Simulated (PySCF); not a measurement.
# C5H6F2: core binding energies at several levels of theory, part 3 of 4

PySCF 2.14.0. Atoms count from 0. Earlier steps stand in the parts before.

### Step 6. Core holes by ΔSCF: HF, X2C

The job: settings as JSON, then the geometry in Å.

```
{"job": {"kind": "xps", "xc": "HF"}, "charge": 0, "multiplicity": 1}
C     -2.018074    -0.124427    -0.026111
C     -0.669458     0.454922    -0.137948
C      0.220740     1.295837    -0.581571
F      0.488063     2.321694    -1.351458
C      0.749368     0.330012     0.356371
C      1.663748    -0.828382     0.061401
F      0.991503     0.759800     1.653702
H     -2.354626    -0.098835     1.021749
H     -2.744228     0.424866    -0.641019
H     -2.016065    -1.179498    -0.342776
H      1.454283    -1.661374     0.749666
H      1.533297    -1.179574    -0.971062
H      2.713656    -0.533049     0.205422
```

With the program's defaults for keys left out, this is: delta-SCF UKS HF, pcX-2 on the ionised atom, pcseg-1 elsewhere, spin-free X2C.

Log:

```text
ground state, core basis on atom 0 (C), 159 functions
  cycle   1  E = -391.62048816  |g| = 7.12e-01
  cycle   2  E = -391.72101898  |g| = 4.17e-01
  cycle   3  E = -391.75290953  |g| = 8.20e-02
  cycle   4  E = -391.75521137  |g| = 1.93e-02
  cycle   5  E = -391.75535689  |g| = 5.06e-03
  cycle   6  E = -391.75537289  |g| = 1.83e-03
  cycle   7  E = -391.75537471  |g| = 8.76e-04
  cycle   8  E = -391.75537504  |g| = 2.06e-04
  E(ground) = -391.75537504 Eh
hole in C 1s of atom 0
  cycle   1  E = -380.49293548  |g| = 1.49e+00
  cycle   2  E = -380.84511091  |g| = 7.51e-01
  cycle   3  E = -381.03137223  |g| = 1.25e-01
  cycle   4  E = -381.03770247  |g| = 4.08e-02
  cycle   5  E = -381.03861875  |g| = 1.62e-02
  cycle   6  E = -381.03906967  |g| = 9.25e-03
  cycle   7  E = -381.03927477  |g| = 3.67e-03
  cycle   8  E = -381.03930795  |g| = 1.75e-03
  cycle   9  E = -381.03931656  |g| = 1.43e-03
  cycle  10  E = -381.03932284  |g| = 1.27e-03
  cycle  11  E = -381.03933733  |g| = 1.00e-03
  cycle  12  E = -381.03935284  |g| = 6.15e-04
  cycle  13  E = -381.03935881  |g| = 2.26e-04
  E(ion) = -381.03935881 Eh   <S^2> = 0.7890   hole on atom = 1.000   binding energy = 291.598 eV
ground state, core basis on atom 1 (C), 159 functions
  cycle   1  E = -391.76419175  |g| = 3.34e-02
  cycle   2  E = -391.76435433  |g| = 6.38e-03
  cycle   3  E = -391.76436483  |g| = 3.42e-03
  cycle   4  E = -391.76436747  |g| = 6.91e-04
  cycle   5  E = -391.76436767  |g| = 2.42e-04
  E(ground) = -391.76436767 Eh
hole in C 1s of atom 1
  cycle   1  E = -380.49328692  |g| = 1.51e+00
  cycle   2  E = -380.74462533  |g| = 9.65e-01
  cycle   3  E = -381.05010461  |g| = 1.69e-01
  cycle   4  E = -381.06253513  |g| = 4.41e-02
  cycle   5  E = -381.06402681  |g| = 2.32e-02
  cycle   6  E = -381.06535873  |g| = 1.70e-02
  cycle   7  E = -381.06649753  |g| = 1.28e-02
  cycle   8  E = -381.06742469  |g| = 9.25e-03
  cycle   9  E = -381.06793347  |g| = 5.20e-03
  cycle  10  E = -381.06811545  |g| = 2.38e-03
  cycle  11  E = -381.06814314  |g| = 8.81e-04
  cycle  12  E = -381.06814515  |g| = 4.88e-04
  E(ion) = -381.06814515 Eh   <S^2> = 0.9363   hole on atom = 1.000   binding energy = 291.059 eV
ground state, core basis on atom 2 (C), 159 functions
  cycle   1  E = -391.76777337  |g| = 3.77e-02
  cycle   2  E = -391.76799350  |g| = 1.32e-02
  cycle   3  E = -391.76802861  |g| = 5.83e-03
  cycle   4  E = -391.76803702  |g| = 6.41e-04
  cycle   5  E = -391.76803725  |g| = 2.82e-04
  E(ground) = -391.76803725 Eh
hole in C 1s of atom 2
  cycle   1  E = -380.42466699  |g| = 1.50e+00
  cycle   2  E = -380.68399923  |g| = 9.73e-01
  cycle   3  E = -380.98148219  |g| = 1.65e-01
  cycle   4  E = -380.99397800  |g| = 4.49e-02
  cycle   5  E = -380.99572937  |g| = 2.46e-02
  cycle   6  E = -380.99718844  |g| = 1.74e-02
  cycle   7  E = -380.99830002  |g| = 1.30e-02
  cycle   8  E = -380.99905558  |g| = 8.99e-03
  cycle   9  E = -380.99958728  |g| = 4.76e-03
  cycle  10  E = -380.99972869  |g| = 2.30e-03
  cycle  11  E = -380.99975368  |g| = 9.35e-04
  cycle  12  E = -380.99975627  |g| = 4.60e-04
  E(ion) = -380.99975627 Eh   <S^2> = 0.9286   hole on atom = 1.000   binding energy = 293.020 eV
ground state, core basis on atom 3 (F), 159 functions
  cycle   1  E = -391.81285788  |g| = 4.23e-02
  cycle   2  E = -391.81301849  |g| = 1.11e-02
  cycle   3  E = -391.81303864  |g| = 5.97e-03
  cycle   4  E = -391.81304456  |g| = 9.46e-04
  cycle   5  E = -391.81304506  |g| = 2.72e-04
  E(ground) = -391.81304506 Eh
hole in F 1s of atom 3
  cycle   1  E = -365.44845466  |g| = 2.56e+00
  cycle   2  E = -366.08557654  |g| = 1.21e+00
  cycle   3  E = -366.34412385  |g| = 1.33e-01
  cycle   4  E = -366.34944266  |g| = 6.41e-02
  cycle   5  E = -366.35126373  |g| = 1.34e-02
  cycle   6  E = -366.35145233  |g| = 5.59e-03
  cycle   7  E = -366.35148969  |g| = 2.52e-03
  cycle   8  E = -366.35150411  |g| = 1.72e-03
  cycle   9  E = -366.35151457  |g| = 1.46e-03
  cycle  10  E = -366.35152515  |g| = 1.28e-03
  cycle  11  E = -366.35154307  |g| = 9.87e-04
  cycle  12  E = -366.35155632  |g| = 7.23e-04
  cycle  13  E = -366.35156403  |g| = 4.70e-04
  E(ion) = -366.35156403 Eh   <S^2> = 0.7686   hole on atom = 1.000   binding energy = 692.842 eV
ground state, core basis on atom 4 (C), 159 functions
  cycle   1  E = -391.76691228  |g| = 6.64e-02
  cycle   2  E = -391.76743427  |g| = 3.83e-02
  cycle   3  E = -391.76766623  |g| = 4.60e-03
  cycle   4  E = -391.76767234  |g| = 9.72e-04
  cycle   5  E = -391.76767269  |g| = 4.65e-04
  E(ground) = -391.76767269 Eh
hole in C 1s of atom 4
  cycle   1  E = -380.42125418  |g| = 1.50e+00
  cycle   2  E = -380.68118095  |g| = 9.46e-01
  cycle   3  E = -380.96674643  |g| = 1.64e-01
  cycle   4  E = -380.97769363  |g| = 4.15e-02
  cycle   5  E = -380.97880291  |g| = 2.11e-02
  cycle   6  E = -380.97947097  |g| = 1.35e-02
  cycle   7  E = -380.97991053  |g| = 7.77e-03
  cycle   8  E = -380.98010700  |g| = 3.36e-03
  cycle   9  E = -380.98014064  |g| = 1.51e-03
  cycle  10  E = -380.98014556  |g| = 9.48e-04
  cycle  11  E = -380.98014795  |g| = 6.28e-04
  cycle  12  E = -380.98014937  |g| = 4.46e-04
  E(ion) = -380.98014937 Eh   <S^2> = 0.8073   hole on atom = 1.000   binding energy = 293.543 eV
ground state, core basis on atom 5 (C), 159 functions
  cycle   1  E = -391.75617551  |g| = 2.75e-02
  cycle   2  E = -391.75628307  |g| = 6.90e-03
  cycle   3  E = -391.75629436  |g| = 3.23e-03
  cycle   4  E = -391.75629693  |g| = 7.66e-04
  cycle   5  E = -391.75629717  |g| = 3.08e-04
  E(ground) = -391.75629717 Eh
hole in C 1s of atom 5
  cycle   1  E = -380.51735194  |g| = 1.49e+00
  cycle   2  E = -380.87926643  |g| = 7.39e-01
  cycle   3  E = -381.05697044  |g| = 1.06e-01
  cycle   4  E = -381.06156971  |g| = 2.70e-02
  cycle   5  E = -381.06209287  |g| = 1.59e-02
  cycle   6  E = -381.06251300  |g| = 8.64e-03
  cycle   7  E = -381.06268616  |g| = 3.20e-03
  cycle   8  E = -381.06270625  |g| = 1.02e-03
  cycle   9  E = -381.06270788  |g| = 4.07e-04
  E(ion) = -381.06270788 Eh   <S^2> = 0.7845   hole on atom = 1.000   binding energy = 290.987 eV
ground state, core basis on atom 6 (F), 159 functions
  cycle   1  E = -391.81157913  |g| = 4.00e-02
  cycle   2  E = -391.81169195  |g| = 7.24e-03
  cycle   3  E = -391.81169956  |g| = 3.75e-03
  cycle   4  E = -391.81170165  |g| = 4.97e-04
  E(ground) = -391.81170165 Eh
hole in F 1s of atom 6
  cycle   1  E = -365.51924415  |g| = 2.56e+00
  cycle   2  E = -366.17630848  |g| = 1.20e+00
  cycle   3  E = -366.42107651  |g| = 9.40e-02
  cycle   4  E = -366.42361360  |g| = 2.58e-02
  cycle   5  E = -366.42394245  |g| = 1.16e-02
  cycle   6  E = -366.42404258  |g| = 3.61e-03
  cycle   7  E = -366.42405393  |g| = 1.22e-03
  cycle   8  E = -366.42405559  |g| = 5.60e-04
  cycle   9  E = -366.42405611  |g| = 2.98e-04
  E(ion) = -366.42405611 Eh   <S^2> = 0.7623   hole on atom = 1.000   binding energy = 690.833 eV
```

Run time: 38 s. Hardware: 1 thread of Arm Neoverse V1, shared host; peak memory 0.59 GiB.

The holes in one table. −ε is the ground-state orbital energy:

| hole | stands for | environment | ΔSCF (eV) | −ε (eV) | ⟨S²⟩ |
| --- | --- | --- | --- | --- | --- |
| C1s on C0 | C0 | allylic methyl carbon | 291.60 | 306.5 | 0.789 |
| C1s on C1 | C1 | fully substituted alkene carbon | 291.06 (doubtful) | 306.7 | 0.936 |
| C1s on C2 | C2 | fully substituted alkene carbon bonded to F | 293.02 (doubtful) | 308.7 | 0.929 |
| F1s on F3 | F3 | vinylic fluorine | 692.84 | 717.4 | 0.769 |
| C1s on C4 | C4 | three-membered-ring carbon bearing a halogen | 293.54 | 308.8 | 0.807 |
| C1s on C5 | C5 | methyl carbon | 290.99 | 305.8 | 0.785 |
| F1s on F6 | F6 | fluorine on an sp3 carbon | 690.83 | 715.4 | 0.762 |

Doubtful: the ion did not converge, its hole moved, or its ⟨S²⟩ is well above 0.75.

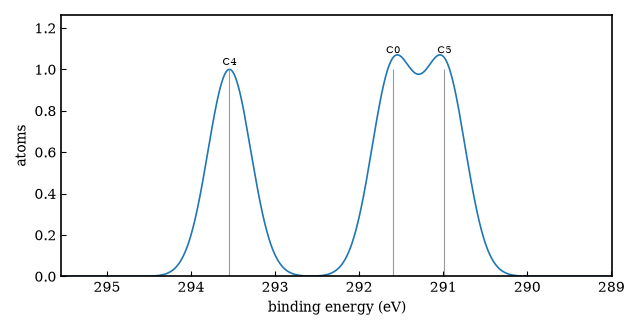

The C1s photoelectron lines, weighted by the number of atoms. Only 3 of the 5 C atoms are covered by sound results. Lines are broadened to a width of 0.60 eV (Gaussian).

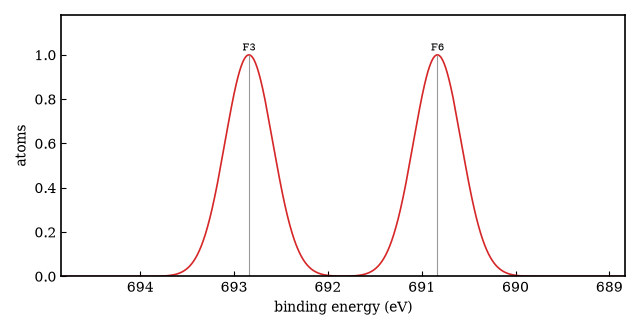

The F1s photoelectron lines, weighted by the number of atoms. Lines are broadened to a width of 0.60 eV (Gaussian).

### Step 7. Core holes by ΔSCF: SCAN, X2C

The job, as its differences from that of step 6:

```diff
@@ -1,2 +1,2 @@
-{"job": {"kind": "xps", "xc": "HF"}, "charge": 0, "multiplicity": 1}
+{"job": {"kind": "xps", "basis": "pcX-1"}, "charge": 0, "multiplicity": 1}
 C     -2.018074    -0.124427    -0.026111
```

Method: delta-SCF UKS SCAN, pcX-1 on the ionised atom, pcseg-1 elsewhere, spin-free X2C.

Log:

```text
ground state, core basis on atom 0 (C), 138 functions
  cycle   1  E = -393.67605268  |g| = 6.33e-01
  cycle   2  E = -393.58132084  |g| = 9.65e-01
  cycle   3  E = -393.74839340  |g| = 1.69e-01
  cycle   4  E = -393.75456386  |g| = 4.82e-02
  cycle   5  E = -393.75493478  |g| = 2.96e-02
  cycle   6  E = -393.75512634  |g| = 5.83e-03
  cycle   7  E = -393.75513442  |g| = 1.53e-03
  cycle   8  E = -393.75513535  |g| = 5.52e-04
  cycle   9  E = -393.75513403  |g| = 2.52e-04
  E(ground) = -393.75841214 Eh
hole in C 1s of atom 0
  cycle   1  E = -382.48703069  |g| = 1.50e+00
  cycle   2  E = -381.54510733  |g| = 1.95e+00
  cycle   3  E = -382.82512354  |g| = 6.51e-01
  cycle   4  E = -382.94623347  |g| = 4.43e-01
  cycle   5  E = -383.03754661  |g| = 7.86e-02
  cycle   6  E = -383.03917731  |g| = 4.98e-02
  cycle   7  E = -383.04010353  |g| = 1.19e-02
  cycle   8  E = -383.04016116  |g| = 3.93e-03
  cycle   9  E = -383.04017241  |g| = 2.06e-03
  cycle  10  E = -383.04017600  |g| = 1.31e-03
  cycle  11  E = -383.04017812  |g| = 7.37e-04
  cycle  12  E = -383.04017904  |g| = 4.09e-04
  E(ion) = -383.04342422 Eh   <S^2> = 0.7682   hole on atom = 1.000   binding energy = 291.570 eV
ground state, core basis on atom 1 (C), 138 functions
  cycle   1  E = -393.75580769  |g| = 4.54e-02
  cycle   2  E = -393.75529798  |g| = 6.38e-02
  cycle   3  E = -393.75619075  |g| = 1.71e-02
  cycle   4  E = -393.75625783  |g| = 4.59e-03
  cycle   5  E = -393.75626148  |g| = 6.36e-04
  cycle   6  E = -393.75625967  |g| = 2.88e-04
  E(ground) = -393.76048900 Eh
hole in C 1s of atom 1
  cycle   1  E = -382.48179758  |g| = 1.52e+00
  cycle   2  E = -381.16688729  |g| = 2.22e+00
  cycle   3  E = -382.86734693  |g| = 6.91e-01
  cycle   4  E = -383.01022201  |g| = 3.57e-01
  cycle   5  E = -383.05014422  |g| = 1.17e-01
  cycle   6  E = -383.05493829  |g| = 3.89e-02
  cycle   7  E = -383.05562921  |g| = 1.10e-02
  cycle   8  E = -383.05571633  |g| = 5.85e-03
  cycle   9  E = -383.05576098  |g| = 2.72e-03
  cycle  10  E = -383.05577575  |g| = 2.36e-03
  cycle  11  E = -383.05577986  |g| = 8.54e-04
  cycle  12  E = -383.05578074  |g| = 4.98e-04
  E(ion) = -383.06001283 Eh   <S^2> = 0.7958   hole on atom = 1.000   binding energy = 291.175 eV
ground state, core basis on atom 2 (C), 138 functions
  cycle   1  E = -393.75558044  |g| = 4.66e-02
  cycle   2  E = -393.75377476  |g| = 9.60e-02
  cycle   3  E = -393.75601224  |g| = 1.08e-02
  cycle   4  E = -393.75603408  |g| = 6.44e-03
  cycle   5  E = -393.75603816  |g| = 1.13e-03
  cycle   6  E = -393.75603899  |g| = 2.78e-04
  E(ground) = -393.75978904 Eh
hole in C 1s of atom 2
  cycle   1  E = -382.41536451  |g| = 1.52e+00
  cycle   2  E = -380.36884087  |g| = 2.56e+00
  cycle   3  E = -382.73927491  |g| = 7.51e-01
  cycle   4  E = -382.87157750  |g| = 5.47e-01
  cycle   5  E = -382.97702270  |g| = 1.58e-01
  cycle   6  E = -382.98459149  |g| = 7.57e-02
  cycle   7  E = -382.98674609  |g| = 2.01e-02
  cycle   8  E = -382.98694687  |g| = 6.75e-03
  cycle   9  E = -382.98700171  |g| = 3.48e-03
  cycle  10  E = -382.98703412  |g| = 2.25e-03
  cycle  11  E = -382.98704391  |g| = 1.19e-03
  cycle  12  E = -382.98704710  |g| = 6.03e-04
  cycle  13  E = -382.98704803  |g| = 2.77e-04
  E(ion) = -382.99145532 Eh   <S^2> = 0.7984   hole on atom = 1.000   binding energy = 293.021 eV
ground state, core basis on atom 3 (F), 138 functions
  cycle   1  E = -393.75285429  |g| = 4.24e-02
  cycle   2  E = -393.75233696  |g| = 5.65e-02
  cycle   3  E = -393.75302114  |g| = 1.59e-02
  cycle   4  E = -393.75306038  |g| = 1.08e-02
  cycle   5  E = -393.75308430  |g| = 1.57e-03
  cycle   6  E = -393.75308573  |g| = 3.91e-04
  E(ground) = -393.75844380 Eh
hole in F 1s of atom 3
  cycle   1  E = -367.36424588  |g| = 2.57e+00
  cycle   2  E = -366.30490866  |g| = 2.54e+00
  cycle   3  E = -367.53097726  |g| = 1.13e+00
  cycle   4  E = -368.09723671  |g| = 5.74e-01
  cycle   5  E = -368.25189059  |g| = 9.51e-02
  cycle   6  E = -368.25311841  |g| = 7.77e-02
  cycle   7  E = -368.25575255  |g| = 1.43e-02
  cycle   8  E = -368.25580239  |g| = 8.61e-03
  cycle   9  E = -368.25583638  |g| = 1.49e-03
  cycle  10  E = -368.25584154  |g| = 1.13e-03
  cycle  11  E = -368.25584748  |g| = 9.26e-04
  cycle  12  E = -368.25585495  |g| = 5.45e-04
  cycle  13  E = -368.25585790  |g| = 2.55e-04
  E(ion) = -368.26722601 Eh   <S^2> = 0.7610   hole on atom = 1.000   binding energy = 693.651 eV
ground state, core basis on atom 4 (C), 138 functions
  cycle   1  E = -393.75604032  |g| = 3.56e-02
  cycle   2  E = -393.75580008  |g| = 4.87e-02
  cycle   3  E = -393.75622869  |g| = 6.93e-03
  cycle   4  E = -393.75623229  |g| = 5.02e-03
  cycle   5  E = -393.75623768  |g| = 1.50e-03
  cycle   6  E = -393.75623581  |g| = 3.09e-04
  E(ground) = -393.75895928 Eh
hole in C 1s of atom 4
  cycle   1  E = -382.41394017  |g| = 1.51e+00
  cycle   2  E = -380.56755268  |g| = 2.52e+00
  cycle   3  E = -382.84233352  |g| = 5.70e-01
  cycle   4  E = -382.91197844  |g| = 4.28e-01
  cycle   5  E = -382.97197711  |g| = 1.15e-01
  cycle   6  E = -382.97620842  |g| = 3.59e-02
  cycle   7  E = -382.97674708  |g| = 1.48e-02
  cycle   8  E = -382.97685220  |g| = 6.40e-03
  cycle   9  E = -382.97687843  |g| = 2.83e-03
  cycle  10  E = -382.97688241  |g| = 2.03e-03
  cycle  11  E = -382.97688433  |g| = 7.23e-04
  cycle  12  E = -382.97688492  |g| = 2.73e-04
  E(ion) = -382.98037158 Eh   <S^2> = 0.7760   hole on atom = 1.000   binding energy = 293.300 eV
ground state, core basis on atom 5 (C), 138 functions
  cycle   1  E = -393.75452143  |g| = 4.07e-02
  cycle   2  E = -393.75426991  |g| = 5.15e-02
  cycle   3  E = -393.75485658  |g| = 6.04e-03
  cycle   4  E = -393.75485746  |g| = 5.77e-03
  cycle   5  E = -393.75486393  |g| = 9.80e-04
  cycle   6  E = -393.75486392  |g| = 2.86e-04
  E(ground) = -393.75840749 Eh
hole in C 1s of atom 5
  cycle   1  E = -382.51029331  |g| = 1.50e+00
  cycle   2  E = -381.87100244  |g| = 1.78e+00
  cycle   3  E = -382.99687423  |g| = 3.98e-01
  cycle   4  E = -383.03801522  |g| = 2.49e-01
  cycle   5  E = -383.06057942  |g| = 5.15e-02
  cycle   6  E = -383.06120989  |g| = 2.95e-02
  cycle   7  E = -383.06158326  |g| = 6.65e-03
  cycle   8  E = -383.06160006  |g| = 4.12e-03
  cycle   9  E = -383.06160986  |g| = 2.12e-03
  cycle  10  E = -383.06161125  |g| = 6.57e-04
  cycle  11  E = -383.06161213  |g| = 2.31e-04
  E(ion) = -383.06494217 Eh   <S^2> = 0.7675   hole on atom = 1.000   binding energy = 290.984 eV
ground state, core basis on atom 6 (F), 138 functions
  cycle   1  E = -393.75116436  |g| = 4.55e-02
  cycle   2  E = -393.75099613  |g| = 4.19e-02
  cycle   3  E = -393.75141704  |g| = 9.99e-03
  cycle   4  E = -393.75143547  |g| = 4.52e-03
  cycle   5  E = -393.75144098  |g| = 7.97e-04
  cycle   6  E = -393.75144178  |g| = 3.36e-04
  E(ground) = -393.75706874 Eh
hole in F 1s of atom 6
  cycle   1  E = -367.43830925  |g| = 2.57e+00
  cycle   2  E = -367.03078424  |g| = 2.28e+00
  cycle   3  E = -368.11570909  |g| = 6.60e-01
  cycle   4  E = -368.23792984  |g| = 4.31e-01
  cycle   5  E = -368.32177447  |g| = 6.20e-02
  cycle   6  E = -368.32233196  |g| = 4.86e-02
  cycle   7  E = -368.32320344  |g| = 9.22e-03
  cycle   8  E = -368.32323602  |g| = 4.10e-03
  cycle   9  E = -368.32324192  |g| = 1.94e-03
  cycle  10  E = -368.32324412  |g| = 4.42e-04
  E(ion) = -368.33477704 Eh   <S^2> = 0.7571   hole on atom = 1.000   binding energy = 691.776 eV
```

Run time: 43 s. Hardware: 1 thread of Arm Neoverse V1, shared host; peak memory 0.47 GiB.

Binding energies by hole, beside the orbital energy of the ground state; the difference holds orbital relaxation and, for a density functional, its self-interaction error:

| hole | stands for | environment | ΔSCF (eV) | −ε (eV) | ⟨S²⟩ |
| --- | --- | --- | --- | --- | --- |
| C1s on C0 | C0 | allylic methyl carbon | 291.57 | 274.3 | 0.768 |
| C1s on C1 | C1 | fully substituted alkene carbon | 291.17 | 274.4 | 0.796 |
| C1s on C2 | C2 | fully substituted alkene carbon bonded to F | 293.02 | 276.2 | 0.798 |
| F1s on F3 | F3 | vinylic fluorine | 693.65 | 667.6 | 0.761 |
| C1s on C4 | C4 | three-membered-ring carbon bearing a halogen | 293.30 | 276.3 | 0.776 |
| C1s on C5 | C5 | methyl carbon | 290.98 | 273.6 | 0.768 |
| F1s on F6 | F6 | fluorine on an sp3 carbon | 691.78 | 665.5 | 0.757 |

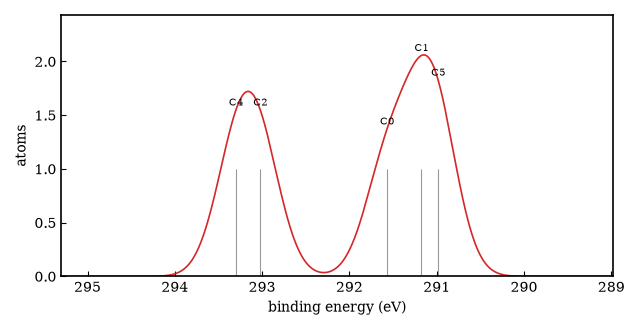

The C1s photoelectron lines, weighted by the number of atoms. Lines are broadened to a width of 0.60 eV (Gaussian).

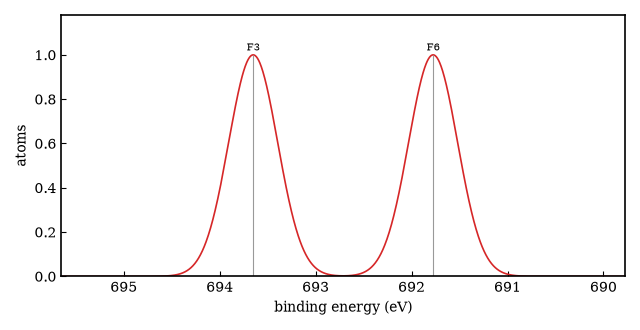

The F1s photoelectron lines, weighted by the number of atoms. Lines are broadened to a width of 0.60 eV (Gaussian).

(Continued in part 4 of 4.)
